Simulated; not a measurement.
# Simulated STM of Rh(100)-(3x1) missing row, part 3 of 3

Wanted: filled- and empty-state images of Rh(100)-(3x1) missing row.

Plane-wave DFT, PBE-D3(BJ), built-in PAW (the session's first sound run).

So far, work function, upper face (eV): step 2 (relaxation) 4.80; step 3 (images and spectra) 4.80.

### Step 4. Another functional: hamiltonian.xc = "rpbe"

This step: plane-wave DFT, RPBE, built-in PAW; Tersoff-Hamann images, but for the change named below.

The geometry is kept and the functional is RPBE; other changes against the main runs: but for the change named below files and no dispersion term, which doesn't act on the electrons.

input.yaml

```yaml
crystal:
  lattice:
    - [8.0610173055, 0.0, 0.0]
    - [0.0, 2.6870057685, 0.0]
    - [0.0, 0.0, 22.7]
  atoms:
    - { symbol: Rh, position: [0.1666666667, 0.5, 0.3744493392] }
    - { symbol: Rh, position: [0.5000000017, 0.5, 0.3744493392] }
    - { symbol: Rh, position: [0.8333333317, 0.5, 0.3744493392] }
    - { symbol: Rh, position: [1.7e-09, 0.0, 0.4581497797] }
    - { symbol: Rh, position: [0.3333333317, 0.0, 0.4581497797] }
    - { symbol: Rh, position: [0.6666666667, 0.0, 0.4581497797] }
    - { symbol: Rh, position: [0.1666666667, 0.5, 0.5393973777] }
    - { symbol: Rh, position: [0.5062104815, 0.5, 0.5427100406] }
    - { symbol: Rh, position: [0.8271228518, 0.5, 0.5427100406] }
    - { symbol: Rh, position: [0.0032602114, 0.0, 0.6202129803] }
    - { symbol: Rh, position: [0.3300731219, 0.0, 0.6202129803] }
kpoints:
  mp_grid: { grid: [8, 22, 1] }
hamiltonian:
  xc: rpbe
scf:
  occupations: { method: fermi_dirac, width: 0.05 }
  convergence: { dr2_threshold: 1.0e-09 }
  n_extra_bands: 23
efield:
  axis: 3
  dipole_correction: true
  ramp_position: 0.97
  ramp_width: 0.06
output:
  band_densities: [{ e_range: [-0.5, 0] }, { e_range: [0, 0.5] }]
  write_potential: true
  write_density: true
  volumetric_format: npy
```

Command:

```console
$ dft run input.yaml --threads 4 --pin off --max-ram 6144MiB --backend cpu --events-out ev --progress --plain --runs-dir out
```

Numbers of over 12 decimals in the logs are rounded to 6 here.

What it wrote:

```text
[...]
Crystal: 11 atoms, lattice volume = 491.682 Å³
Basis set: ecut = 420 eV, 9673 PW (Γ)
Bands: 117, of which v1, the nominal top of the filled ones, is band 94 counted from 1 (93 counted from 0)
Symmetry: 4 space group operations
[...]
k-points: 60 of 176
[...]
SCF iter   1: F=—  HF=-70507.855067 eV  |F-HF|=—  |Δ(HF+E_count)|=         —  Δρ=9.28e-3  dr2=1.90e0  ethr=1.77e-3  p=0.033 e·Å  D=1.20e-2 V/Å  ΔV_dip=-0.27 eV  dr2_dipole=4.20e-1  V_vac-E_F(+/−)=4.51/4.78 eV  ⟨swp⟩=8.3  Hψ=32198  notcnv=0  defer=310
[...]
SCF iter  12: F=-70507.815780 eV  HF=-70507.815780 eV  |F-HF|=8.44e-10  |Δ(HF+E_count)|=   5.84e-9  Δρ=1.67e-7  dr2=1.93e-10  ethr=1.00e-12  p=0.030 e·Å  D=1.12e-2 V/Å  ΔV_dip=-0.25 eV  dr2_dipole=4.83e-12  V_vac-E_F(+/−)=4.63/4.88 eV  ⟨swp⟩=16.0  Hψ=25007  notcnv=0
SCF 1 converged in 12 iterations: F = -70507.815780 eV  dr2 = 1.93e-10
[...]
SCF converged after 12 iterations
Free energy (F): -70507.815780 eV
[...]
Internal energy: -70507.635499 eV  (E = F + TS)
E sigma→0 (E₀):  -70507.725640 eV
Entropy (-TS):   -0.180281 eV (-16.389 meV/atom)
Fermi energy:    3.621678 eV
Dipole field:    D = 0.011183 V/Å  (p = 0.030387 e·Å, saw-weighted, corrected)
Work function:   Φ+ = 4.6267 eV   Φ− = 4.8805 eV
[...]
--- Band table (eV; the first three rows and the last of 60) ---
  k-point 0: bands = [... 90 lower, 3.2582, 3.3572, 3.3919, 3.4324, 3.5638, 3.7122, 3.7390, 3.8441, ... 19 higher]
  k-point 1: bands = [... 90 lower, 3.1984, 3.3699, 3.4175, 3.5123, 3.5855, 3.6554, 3.7963, 3.8502, ... 19 higher]
  k-point 2: bands = [... 90 lower, 3.2220, 3.2966, 3.4403, 3.4503, 3.4887, 3.6822, 3.7648, 3.7806, ... 19 higher]
  k-point 59: bands = [... 90 lower, 3.8651, 3.9311, 4.1157, 4.1228, 4.2979, 4.5024, 4.6239, 4.7532, ... 19 higher]
--- Band densities, each state counted as filled ---
  window                                       electrons  max residual (eV)  cut levels
  e_range: [-0.5, 0]                           10.261364             4.0e-6           0
  e_range: [0, 0.5]                             9.363636             1.1e-4           0
```

Elapsed: 100 s, on 4 threads of Intel Xeon Platinum 8259CL at 2.50GHz (Skylake/Cascade Lake), shared host; peak memory 3.8 GiB.

Numbers from this step:

```yaml
energy_at_zero_smearing: -70507.7256 eV
work_function_upper_face: 4.627 eV
work_function_lower_face: 4.881 eV
dipole_along_the_normal: 0.03039 e·Å
decay_constant_at_minus_0p5_v: 1.201 Å⁻¹
decay_constant_at_plus_0p5_v: 1.097 Å⁻¹
step_between_the_vacuum_levels: -0.2539 eV
```

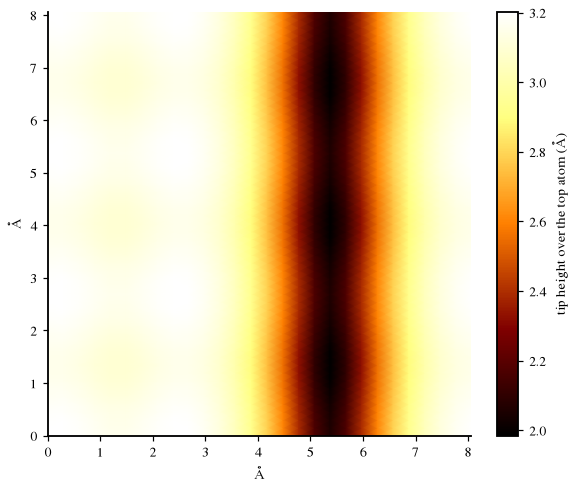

Tip height over the top atom over a1 and a2. Constant current at the density 2.167e-04 e/Å^3, sample bias -0.5 V. The cell is repeated, with its origin at the lower left corner.

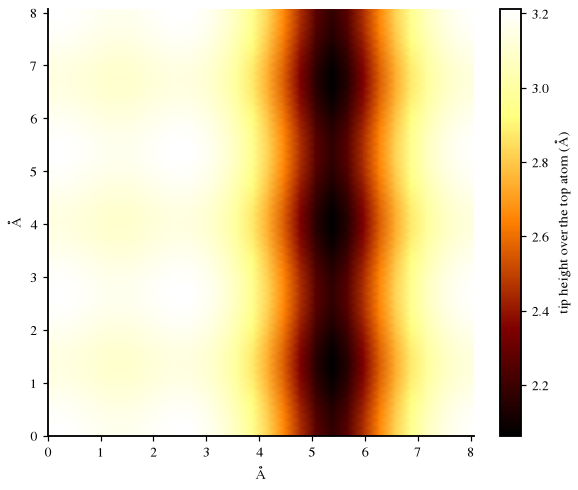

Tip height over the top atom over a1 and a2. Constant current at the density 2.272e-04 e/Å^3, sample bias +0.5 V. The cell is repeated, with its origin at the lower left corner.

The work function comes to 4.63 eV, -0.17 eV from the first level.

### Step 5. Another functional: hamiltonian.xc = "lda"

This step: plane-wave DFT, LDA, built-in PAW; Tersoff-Hamann images, but for the change named below.

The geometry is kept and the functional is LDA; other changes against the main runs: but for the change named below files and no dispersion term, which doesn't act on the electrons.

input.yaml, as its differences from that of step 4:

```diff
@@ -20,3 +20,3 @@
 hamiltonian:
-  xc: rpbe
+  xc: lda
 scf:
```

What it wrote:

```text
[...]
Crystal: 11 atoms, lattice volume = 491.682 Å³
Basis set: ecut = 420 eV, 9673 PW (Γ)
Bands: 117, of which v1, the nominal top of the filled ones, is band 94 counted from 1 (93 counted from 0)
Symmetry: 4 space group operations
[...]
k-points: 60 of 176
[...]
SCF iter   1: F=—  HF=-69056.099331 eV  |F-HF|=—  |Δ(HF+E_count)|=         —  Δρ=1.10e-2  dr2=2.05e0  ethr=1.77e-3  p=0.033 e·Å  D=1.20e-2 V/Å  ΔV_dip=-0.27 eV  dr2_dipole=3.79e-1  V_vac-E_F(+/−)=4.78/5.06 eV  ⟨swp⟩=8.5  Hψ=32427  notcnv=0  defer=263
[...]
SCF iter  12: F=-69055.996727 eV  HF=-69055.996727 eV  |F-HF|=1.44e-9  |Δ(HF+E_count)|=   3.73e-9  Δρ=1.58e-7  dr2=3.27e-10  ethr=1.00e-12  p=0.032 e·Å  D=1.18e-2 V/Å  ΔV_dip=-0.27 eV  dr2_dipole=4.88e-11  V_vac-E_F(+/−)=5.18/5.45 eV  ⟨swp⟩=16.6  Hψ=24915  notcnv=0
SCF 1 converged in 12 iterations: F = -69055.996727 eV  dr2 = 3.27e-10
[...]
SCF converged after 12 iterations
Free energy (F): -69055.996727 eV
[...]
Internal energy: -69055.818245 eV  (E = F + TS)
E sigma→0 (E₀):  -69055.907486 eV
Entropy (-TS):   -0.178482 eV (-16.226 meV/atom)
Fermi energy:    3.107696 eV
Dipole field:    D = 0.011803 V/Å  (p = 0.032072 e·Å, saw-weighted, corrected)
Work function:   Φ+ = 5.1776 eV   Φ− = 5.4456 eV
[...]
--- Band table (eV; the first three rows and the last of 60) ---
  k-point 0: bands = [... 90 lower, 2.7306, 2.8505, 2.8709, 2.8720, 3.0516, 3.1690, 3.2331, 3.3466, ... 19 higher]
  k-point 1: bands = [... 90 lower, 2.6732, 2.8589, 2.8993, 2.9865, 3.0613, 3.1466, 3.2968, 3.3080, ... 19 higher]
  k-point 2: bands = [... 90 lower, 2.7003, 2.7552, 2.9229, 2.9386, 2.9765, 3.1794, 3.2463, 3.2570, ... 19 higher]
  k-point 59: bands = [... 90 lower, 3.3576, 3.4351, 3.6096, 3.6123, 3.7930, 3.9890, 4.1184, 4.2448, ... 19 higher]
--- Band densities, each state counted as filled ---
  window                                       electrons  max residual (eV)  cut levels
  e_range: [-0.5, 0]                           10.238636             4.3e-6           0
  e_range: [0, 0.5]                             9.238636             1.5e-4           0
```

Elapsed: 98 s, on 4 threads; peak memory 3.8 GiB; 6.4 min of CPU time.

Numbers from this step:

| Item | Value |
| --- | --- |
| energy at zero smearing | -69055.9075 eV |
| work function, upper face | 5.178 eV |
| work function, lower face | 5.446 eV |
| dipole along the normal | 0.03207 e·Å |
| decay constant at -0.5 V | 1.285 Å⁻¹ |
| decay constant at +0.5 V | 1.194 Å⁻¹ |
| step between the vacuum levels | -0.2679 eV |

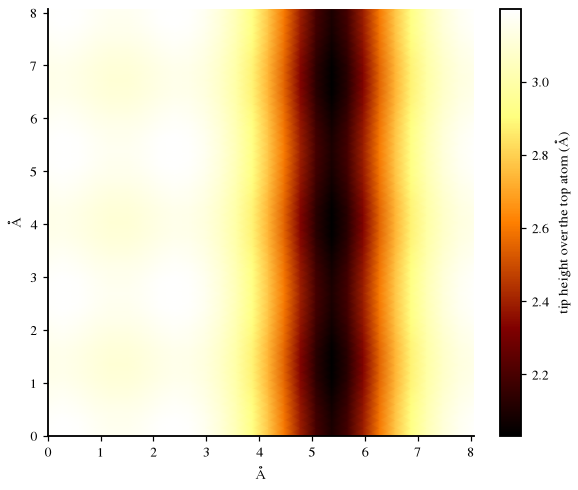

Tip height over the top atom over a1 and a2. Constant current at the density 1.879e-04 e/Å^3, sample bias -0.5 V. The cell is repeated, with its origin at the lower left corner.

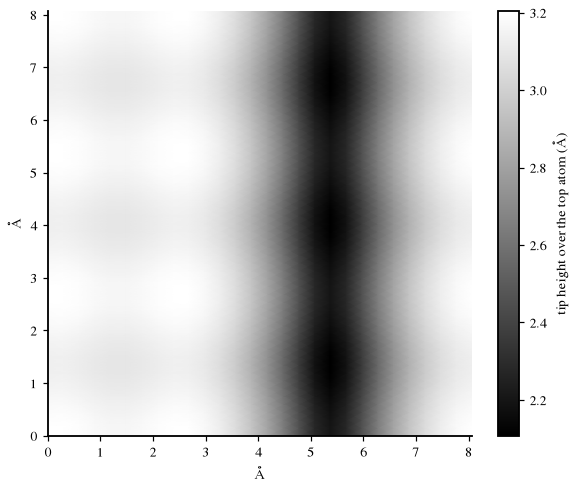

Tip height over the top atom over a1 and a2. Constant current at the density 1.838e-04 e/Å^3, sample bias +0.5 V. The cell is repeated, with its origin at the lower left corner.

The work function comes to 5.18 eV, +0.38 eV from the first level.

### Step 6. Varying the input

This step: plane-wave DFT, PBE-D3(BJ), built-in PAW; Tersoff-Hamann images.

A run with a changed input: it repeats the earlier run that gave the images with kpoints.mp_grid.grid from [8, 22, 1] to [2, 6, 1]; its output block differs too.

input.yaml, as its differences from that of step 5:

```diff
@@ -18,5 +18,6 @@
 kpoints:
-  mp_grid: { grid: [8, 22, 1] }
+  mp_grid: { grid: [2, 6, 1] }
 hamiltonian:
-  xc: lda
+  xc: pbe
+  dispersion: d3bj
 scf:
```

What it wrote:

```text
[...]
Crystal: 11 atoms, lattice volume = 491.682 Å³
Basis set: ecut = 420 eV, 9673 PW (Γ)
Bands: 117, of which v1, the nominal top of the filled ones, is band 94 counted from 1 (93 counted from 0)
Symmetry: 4 space group operations
[...]
k-points: 8 of 12
[...]
SCF iter   1: F=—  HF=-70429.342898 eV  |F-HF|=—  |Δ(HF+E_count)|=         —  Δρ=8.68e-3  dr2=2.00e0  ethr=1.77e-3  p=0.033 e·Å  D=1.20e-2 V/Å  ΔV_dip=-0.27 eV  dr2_dipole=4.50e-1  V_vac-E_F(+/−)=4.59/4.86 eV  ⟨swp⟩=7.8  Hψ=4181  notcnv=0  defer=49
[...]
SCF iter  12: F=-70429.311887 eV  HF=-70429.311887 eV  |F-HF|=4.22e-10  |Δ(HF+E_count)|=   3.54e-9  Δρ=1.70e-7  dr2=1.92e-10  ethr=1.00e-12  p=0.033 e·Å  D=1.22e-2 V/Å  ΔV_dip=-0.28 eV  dr2_dipole=1.17e-11  V_vac-E_F(+/−)=4.79/5.07 eV  ⟨swp⟩=4.0  Hψ=1895  notcnv=0
SCF 1 converged in 12 iterations: F = -70429.311887 eV  dr2 = 1.92e-10
[...]
SCF converged after 12 iterations
Free energy (F): -70429.311887 eV
[...]
Internal energy: -70429.149312 eV  (E = F + TS)
E sigma→0 (E₀):  -70429.230599 eV
Entropy (-TS):   -0.162575 eV (-14.780 meV/atom)
Fermi energy:    3.456675 eV
Dipole field:    D = 0.012219 V/Å  (p = 0.033200 e·Å, saw-weighted, corrected)
Work function:   Φ+ = 4.7938 eV   Φ− = 5.0712 eV
[...]
--- Band table (eV; the first three rows and the last of 8) ---
  k-point 0: bands = [... 90 lower, 3.1224, 3.2369, 3.2530, 3.2874, 3.4251, 3.5679, 3.6067, 3.7252, ... 19 higher]
  k-point 1: bands = [... 90 lower, 2.9898, 3.1001, 3.1689, 3.2765, 3.3348, 3.4607, 3.5711, 3.5783, ... 19 higher]
  k-point 2: bands = [... 90 lower, 3.3170, 3.3279, 3.3318, 3.3665, 3.5486, 3.6359, 3.7115, 3.9181, ... 19 higher]
  k-point 7: bands = [... 90 lower, 3.7372, 3.8143, 3.9938, 3.9979, 4.1642, 4.3644, 4.5035, 4.6565, ... 19 higher]
--- Band densities, each state counted as filled ---
  window                                       electrons  max residual (eV)  cut levels
  e_range: [-0.5, 0]                           11.500000             2.4e-6           0
  e_range: [0, 0.5]                             9.333333             4.7e-5           0
```

It took 14 s on 4 threads; peak memory 1.5 GiB; 50 s of CPU time.

| quantity | this run | earlier run | difference |
| --- | --- | --- | --- |
| work function, upper face (eV) | 4.794 | 4.801 | -0.0075 |
| work function, lower face (eV) | 5.071 | 5.061 | 0.011 |
| dipole along the normal (e·Å) | 0.03320 | 0.03103 | 0.0022 |
| decay constant at -0.5 V (Å⁻¹) | 1.302 | 1.231 | 0.072 |
| corrugation at -0.5 V, setpoint from 3 Å (Å) | 1.131 | 1.193 | -0.062 |
| decay constant at +0.5 V (Å⁻¹) | 1.125 | 1.133 | -0.0081 |
| corrugation at +0.5 V, setpoint from 3 Å (Å) | 1.310 | 1.124 | 0.19 |

What moves beyond 0.01 in its unit (for the dipole 0.5 % and 5e-5 e·Å, for corrugations under 0.1 Å a tenth of their size): corrugation at +0.5 V, setpoint from 3 Å (+0.186 Å), dipole along the normal (+0.00217 e·Å), decay constant at -0.5 V (+0.0718 Å⁻¹), corrugation at -0.5 V, setpoint from 3 Å (-0.0615 Å) and work function, lower face (+0.0106 eV).

The change shows in the results, which are not taken further.

### Step 7. Varying the input: efield.amplitude = -0.05

Another changed input: it repeats the earlier run that gave the images with efield.amplitude to -0.05; its output block differs too.

input.yaml, as its differences from that of step 6:

```diff
@@ -18,3 +18,3 @@
 kpoints:
-  mp_grid: { grid: [2, 6, 1] }
+  mp_grid: { grid: [8, 22, 1] }
 hamiltonian:
@@ -31,2 +31,3 @@
   ramp_width: 0.06
+  amplitude: -0.05
 output:
```

What it wrote:

```text
[...]
Crystal: 11 atoms, lattice volume = 491.682 Å³
Basis set: ecut = 420 eV, 9673 PW (Γ)
Bands: 117, of which v1, the nominal top of the filled ones, is band 94 counted from 1 (93 counted from 0)
Symmetry: 4 space group operations
[...]
k-points: 60 of 176
[...]
SCF iter   1: F=—  HF=-70434.438953 eV  |F-HF|=—  |Δ(HF+E_count)|=         —  Δρ=5.62e-2  dr2=1.90e1  ethr=3.10e-3  p=-0.050 e·Å  D=-1.85e-2 V/Å  ΔV_dip=0.42 eV  dr2_dipole=3.39e-1  V_vac-E_F(+/−)=5.45/6.08 eV  ⟨swp⟩=8.3  Hψ=30875  notcnv=0  defer=164
[...]
SCF iter  14: F=-70429.552511 eV  HF=-70429.552511 eV  |F-HF|=3.64e-10  |Δ(HF+E_count)|=   6.59e-9  Δρ=1.96e-7  dr2=3.50e-10  ethr=1.00e-12  p=-0.021 e·Å  D=-7.78e-3 V/Å  ΔV_dip=0.18 eV  dr2_dipole=1.25e-11  V_vac-E_F(+/−)=4.48/5.34 eV  ⟨swp⟩=14.8  Hψ=25033  notcnv=0
SCF 1 converged in 14 iterations: F = -70429.552511 eV  dr2 = 3.50e-10
[...]
SCF converged after 14 iterations
Free energy (F): -70429.552511 eV
[...]
Internal energy: -70429.372697 eV  (E = F + TS)
E sigma→0 (E₀):  -70429.462604 eV
Entropy (-TS):   -0.179815 eV (-16.347 meV/atom)
Fermi energy:    3.476207 eV
Dipole field:    D = -0.007784 V/Å  (p = -0.021151 e·Å, saw-weighted, corrected)
Work function:   not extracted (applied field tilts the vacuum); planar V_es + V_field profile in the machine report
[...]
--- Band table (eV; the first three rows and the last of 60) ---
  k-point 0: bands = [... 90 lower, 3.1081, 3.2140, 3.2433, 3.2689, 3.4206, 3.5552, 3.5974, 3.7031, ... 19 higher]
  k-point 1: bands = [... 90 lower, 3.0506, 3.2258, 3.2718, 3.3622, 3.4357, 3.5124, 3.6549, 3.6939, ... 19 higher]
  k-point 2: bands = [... 90 lower, 3.0749, 3.1428, 3.2931, 3.3060, 3.3432, 3.5400, 3.6182, 3.6325, ... 19 higher]
  k-point 59: bands = [... 90 lower, 3.7208, 3.7911, 3.9737, 3.9775, 4.1559, 4.3575, 4.4812, 4.6108, ... 19 higher]
--- Band densities, each state counted as filled ---
  window                                       electrons  max residual (eV)  cut levels
  e_range: [-0.5, 0]                           10.284091             4.2e-6           0
  e_range: [0, 0.5]                             9.318182             2.8e-4           0
```

The job ended after 2.1 min (4 threads; peak memory 3.7 GiB; 8.4 min of CPU time).

This step gave:

```
energy at zero smearing  : -70429.4626 eV
dipole along the normal  : -0.02115 e·Å
decay constant at -0.5 V : 1.213 Å⁻¹
decay constant at +0.5 V : 1.110 Å⁻¹
```

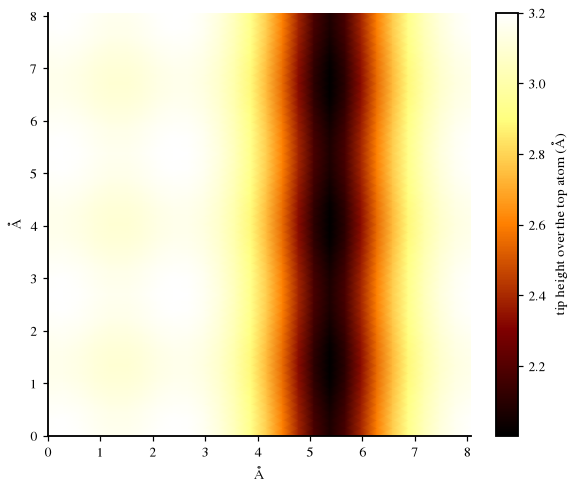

Tip height over the top atom over a1 and a2. Constant current at the density 2.082e-04 e/Å^3, sample bias -0.5 V. The cell is repeated, with its origin at the lower left corner.

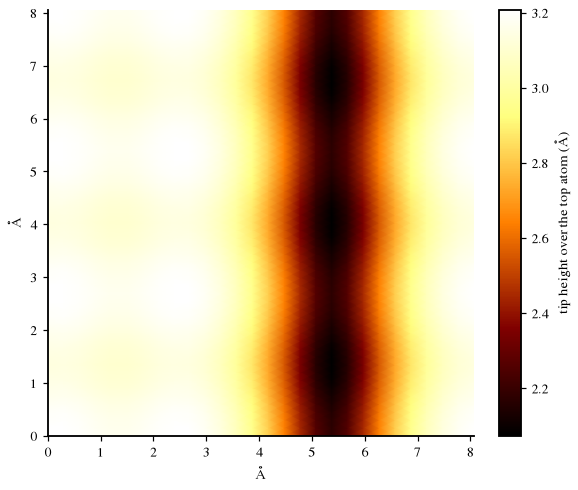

Tip height over the top atom over a1 and a2. Constant current at the density 2.132e-04 e/Å^3, sample bias +0.5 V. The cell is repeated, with its origin at the lower left corner.

| quantity | this run | earlier run | difference |
| --- | --- | --- | --- |
| dipole along the normal (e·Å) | -0.02115 | 0.03103 | -0.052 |
| decay constant at -0.5 V (Å⁻¹) | 1.213 | 1.231 | -0.018 |
| corrugation at -0.5 V, setpoint from 3 Å (Å) | 1.198 | 1.193 | 0.0059 |
| decay constant at +0.5 V (Å⁻¹) | 1.110 | 1.133 | -0.023 |
| corrugation at +0.5 V, setpoint from 3 Å (Å) | 1.137 | 1.124 | 0.012 |

The applied field differs between the two, so the dipoles differ in any case.

Besides the dipole, what moves beyond 0.01 in its unit (for the dipole 0.5 % and 5e-5 e·Å, for corrugations under 0.1 Å a tenth of their size): decay constant at +0.5 V (-0.0233 Å⁻¹), decay constant at -0.5 V (-0.0177 Å⁻¹) and corrugation at +0.5 V, setpoint from 3 Å (+0.0125 Å).

### Step 8. What came out

```yaml
work_function: 4.80 eV
filled_states_sample_bias_minus_0p1_v_setpoint_the_mean_density_at_3_a: corrugation 1.1 Å, highest over Rh
filled_states_sample_bias_minus_0p1_v_setpoint_the_mean_density_at_5_a: corrugation 0.56 Å, highest 1.3 Å off the nearest upper atom (Rh)
filled_states_sample_bias_minus_0p5_v_setpoint_the_mean_density_at_3_a: corrugation 1.2 Å, highest over Rh
filled_states_sample_bias_minus_0p5_v_setpoint_the_mean_density_at_5_a: corrugation 0.56 Å, highest 1.3 Å off the nearest upper atom (Rh)
filled_states_sample_bias_minus_1_v_setpoint_the_mean_density_at_3_a: corrugation 1.3 Å, highest over Rh
filled_states_sample_bias_minus_1_v_setpoint_the_mean_density_at_5_a: corrugation 0.66 Å, highest 1.3 Å off the nearest upper atom (Rh)
empty_states_sample_bias_plus_0p1_v_setpoint_the_mean_density_at_3_a: corrugation 1.1 Å, highest over Rh
empty_states_sample_bias_plus_0p1_v_setpoint_the_mean_density_at_5_a: corrugation 0.46 Å, highest over Rh
empty_states_sample_bias_plus_0p5_v_setpoint_the_mean_density_at_3_a: corrugation 1.1 Å, highest over Rh
empty_states_sample_bias_plus_0p5_v_setpoint_the_mean_density_at_5_a: corrugation 0.57 Å, highest 1.3 Å off the nearest upper atom (Rh)
empty_states_sample_bias_plus_1_v_setpoint_the_mean_density_at_3_a: corrugation 1.0 Å, highest over Rh
empty_states_sample_bias_plus_1_v_setpoint_the_mean_density_at_5_a: corrugation 0.50 Å, highest 1.3 Å off the nearest upper atom (Rh)
```

**Reading.** The bright spots lie over Rh or, by bias and height, over a site between the upper atoms in the filled states and over Rh or, by bias and height, over a site between the upper atoms in the empty states, with corrugations from 0.46 to 1.3 Å. Between 3 and 5 Å the density falls as exp(−2κz) with κ from 1.11 to 1.24 Å⁻¹, so the current drops by a factor of 9.2 to 12 per ångström. Windows of 0.1 eV or less hold few states of the mesh, so their images are sensitive to sampling. The Tersoff-Hamann model takes an s-wave tip and leaves out forces between tip and sample. The in-plane cell was held at the value typed in, not relaxed. Spin-orbit coupling is left out, which matters for the bands of elements this heavy.

[Logs are printed without paths, hosts, clocks, repeated set-up lines and the standing remarks that a program may print on its own settings, such as how far it seeks lower states.]

[Hosts, paths, dates, database ids (printed as entryN), source tags and the programs' standing remarks are cut or masked in the printed files.]
